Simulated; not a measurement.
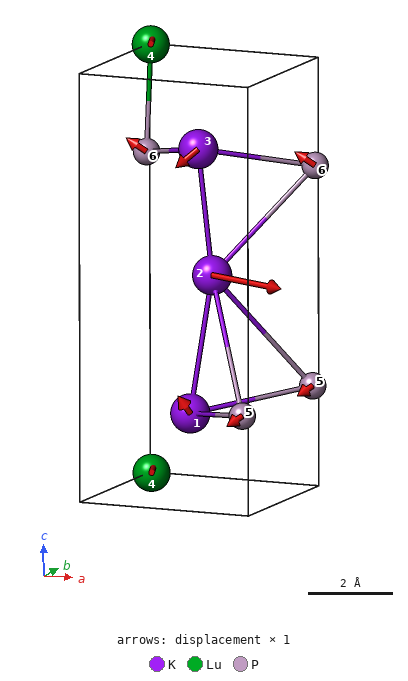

A relaxation of a crystal of K₃LuP₂ (built on the Mg3HgAu2-123 type type). The starting structure is drawn; red arrows show the displacements (the part carried along by the change of the cell is left out), at their true length.

A ball-and-stick model of the cell of the calculation, seen slightly off an axis.

Case: shaken.

All numbers below come from DFT, PBEsol, plane waves, PAW. Settings: plane-wave cutoff 420 eV; k-point mesh 4 × 4 × 2; occupations fermi dirac; smearing width 0.05 eV; no spin polarisation; cell and atoms relaxed; force threshold 0.01 eV/Å; at most 120 steps.

> What happened in the run?

The atom that moves furthest relative to the cell is K2 (2.06 Å along [3 −1 0]). By element the largest moves are K 2.06 Å, Lu 1.63 Å, P 0.62 Å. Cell: a 4.411 → 5.705 Å (+29.3 %), b 4.417 → 3.674 Å (−16.8 %), c 10.499 → 9.358 Å (−10.9 %), α 90.3° → 90.0°, β 90.3° → 90.0°, γ 90.5° → 90.0°. Volume −4.1 %. Among the contacts that change: Lu4–P5 5.069 → 2.693 Å, Lu4–P6 4.989 → 2.693 Å, K1–Lu4 3.593 → 5.169 Å, K2–P5 4.163 → 3.274 Å. New bonds form, among them: Lu4–P5 (5.07 → 2.69 Å), Lu4–P6 (4.99 → 2.69 Å). Among the angles between lasting bonds that change: P5–Lu4–P6 173.5° → 94.0°, K2–K1–P5 84.4° → 133.8°, K2–K1–P5 89.4° → 133.8°. The space group (tolerance 0.01 Å) goes from P1 (No. 1) to Pmmm (No. 47). Over 25 accepted moves (27 points after the start) the energy falls by 496 meV per atom. Largest force component: 1.1 eV/Å at the start, 0.00034 eV/Å at the end. The pressure goes from 1.41 to 0.00 GPa. The SCF was repeated twice at an unchanged geometry on a basis and grid sized afresh for the cell, which shifted the energy by 8.0 meV per atom at most. The run took 4.5 min on 2 threads of Arm Neoverse V1, on a shared host, peak memory 0.48 GiB.
